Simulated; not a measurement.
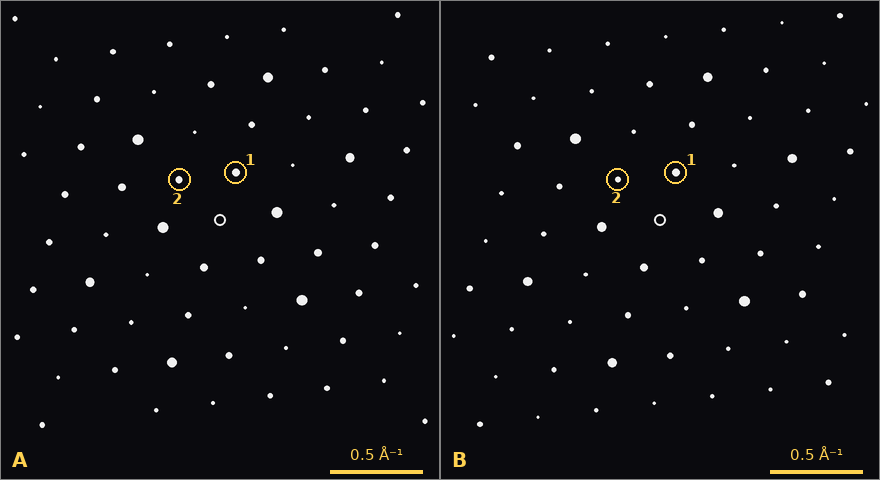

Kinematic electron diffraction patterns (120 kV, B = 0.5 Å², same scale) along [101] of the run's own cell, for the start and the end of one relaxation of Ti3Br2 with the program, DFT PBE, scalar-relativistic, plane waves, PAW. k mesh 12×12×6. The start is a generated model structure, and the relaxation ends in the nearest stationary point of its symmetry, not necessarily the ground state. Spot 1 is 0 -1 0 and spot 2 is 1 -1 -1 in both.

Start structure:

```
CELL_PARAMETERS angstrom
4.21097 0.00000 0.00000
-2.10549 3.64681 0.00000
0.00000 0.00000 6.55159
ATOMIC_POSITIONS crystal
Ti 0.00000 0.00000 0.00000
Ti 0.33333 0.66667 0.64500
Ti 0.66667 0.33333 0.35500
Br 0.33333 0.66667 0.24500
Br 0.66667 0.33333 0.75500
```

**Which pattern belongs to the start structure, and which to the relaxed one?**

A is the start: its cell gives d(1) = 3.647 Å, d(2) = 3.186 Å and an angle of 64.1°. B is the relaxed structure, with d(1) = 3.645 Å (-0.0 %), d(2) = 3.126 Å (-1.9 %) and 64.6°.

**Name reflections whose intensity changes strongly on relaxation.**

3 -3 -3 goes from 10 to 0.32 % of the strongest spot; 3 0 -3 goes from 10 to 0.32 % of the strongest spot; 3 -1 -3 goes from 15 to 2.1 % of the strongest spot.

**What did the relaxation do to the structure and the energy?**

The volume changed by -7.4 % to 18.64 Å³ an atom; with the mean shift removed, the atoms moved by up to 0.27 Å relative to the cell; the space group stayed P-3m1 (No. 164); the free energy fell by 35 meV an atom. Relaxed cell: a = 4.209 Å, b = 4.209 Å, c = 6.074 Å, α = 90.00°, β = 90.00°, γ = 120.00°.

Time and hardware: the PBE cell relaxation behind this (5 atoms in its input) took 14 min of wall time on one thread of Arm Neoverse V1, with a peak memory of 0.69 GiB. Command: `dft run input.yaml --threads 1 --pin off --max-ram 2560MiB --backend cpu --events-out ev --progress --plain --runs-dir out`. The host was shared with other jobs. The program was a development build.
